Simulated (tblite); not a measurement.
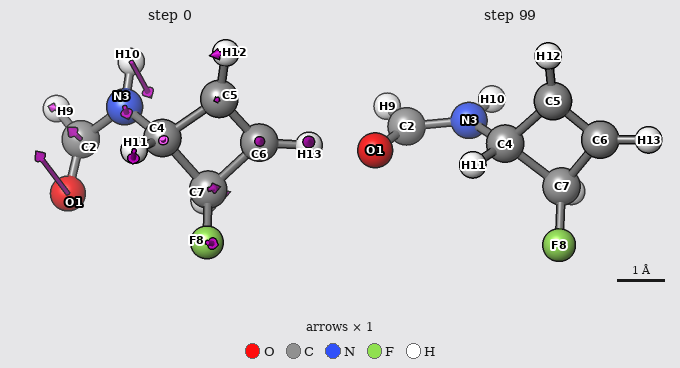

The structure of C5H6FNO before (left) and after (right) a relaxation, at one scale. The purple arrows give the displacements, at their true length.

Style: ball-and-stick. Shown at a tilt.

Method: GFN2-xTB geometry optimisation, gas phase (tblite). 

Question: What changed between the two?

Answer: The atom that moves furthest after the best rigid fit is the O atom (1.57 Å). By element the largest moves are O 1.57 Å, H 1.26 Å, C 0.53 Å, N 0.45 Å, F 0.45 Å. Among the contacts that change: C–N 1.488 → 1.435 Å, C–C 1.356 → 1.331 Å, C–C 1.527 → 1.507 Å, C–N 1.368 → 1.352 Å. Bond angles that change, for instance: N–C–C 109.4° → 118.3°, N–C–H 111.5° → 107.2°, F–C–H 110.3° → 106.9°. Among other motions, torsion angles change about C–N by about 65°. Over 99 geometry steps the energy falls by 25.6 kJ/mol. The run took 1.6 s on 1 thread of Intel(R) Xeon(R) Processor @ 2.50GHz (shared host).
